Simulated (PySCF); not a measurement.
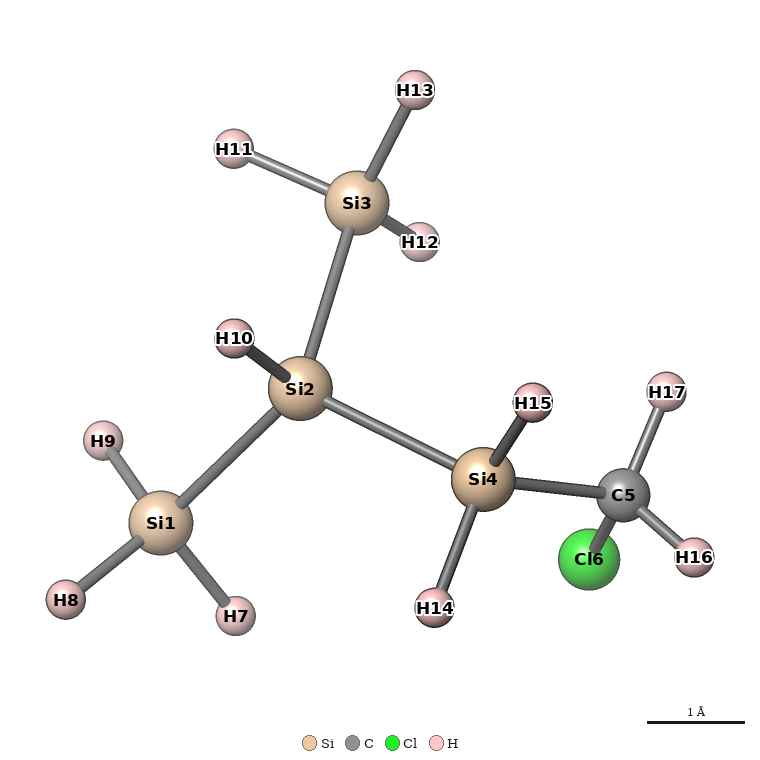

Orthographic view. Atoms fade into the background with distance from the viewer. Geometry: a frame of a GFN2-xTB molecular-dynamics simulation, not a minimum.

Write the connection table.

Si1: Si2, H7, H8, H9
Si2: Si1, Si3, Si4, H10
Si3: Si2, H11, H12, H13
Si4: Si2, C5, H14, H15
C5: Si4, Cl6, H16, H17
Cl6: C5
(terminal hydrogens appear only as neighbours)

Timing: the PBE0/pcSseg-1 NMR shielding run behind this (17 atoms in its input) took 77 s of wall time on one thread (processor not recorded).
